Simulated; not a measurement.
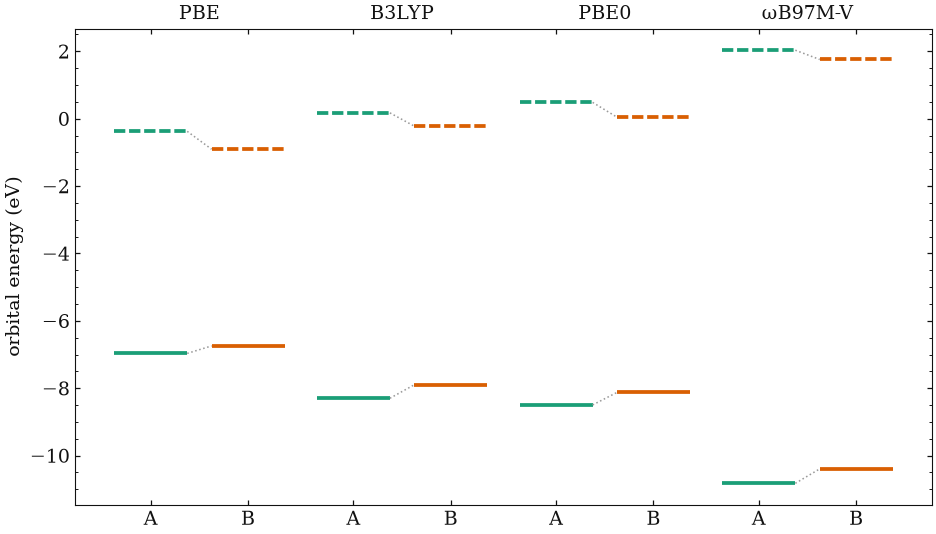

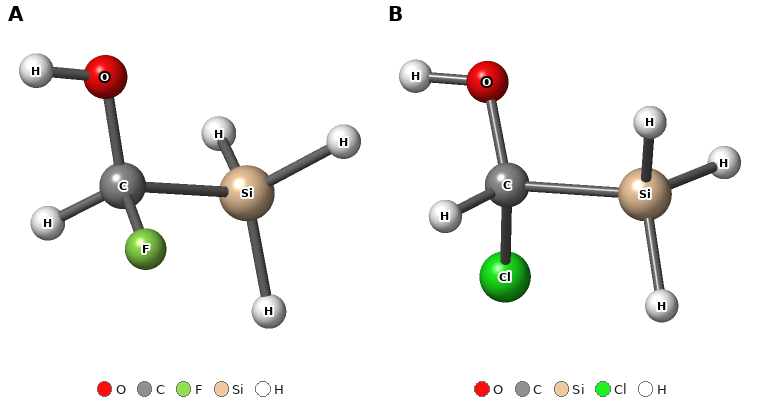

One change: A, CH₅FOSi (SMILES O[C@H](F)[SiH3]), becomes B, CH₅ClOSi (SMILES O[C@H]([SiH3])Cl). F on C is replaced by Cl. HOMO (solid) and LUMO (dashed) computed in def2-TZVPP at PBE0-D4/def2-TZVP geometries, both minima by their frequencies, gas phase. Empty levels above zero depend strongly on the basis.

### What does the change do to HOMO and LUMO?

PBE: the HOMO rises by 0.22 eV, the LUMO falls by 0.53 eV, and the separation goes from 6.59 to 5.84 eV. B3LYP: the HOMO rises by 0.40 eV, the LUMO falls by 0.39 eV, and the separation goes from 8.47 to 7.68 eV. PBE0: the HOMO rises by 0.37 eV, the LUMO falls by 0.44 eV, and the separation goes from 8.98 to 8.17 eV. ωB97M-V: the HOMO rises by 0.43 eV, the LUMO falls by 0.28 eV, and the separation goes from 12.86 to 12.15 eV.

### Do the functionals agree on the effect?

They agree on the direction for both levels; the HOMO shift lies between 0.22 and 0.43 eV and the LUMO shift between −0.53 and −0.28 eV, while the separations themselves differ by up to 6.3 eV between functionals.
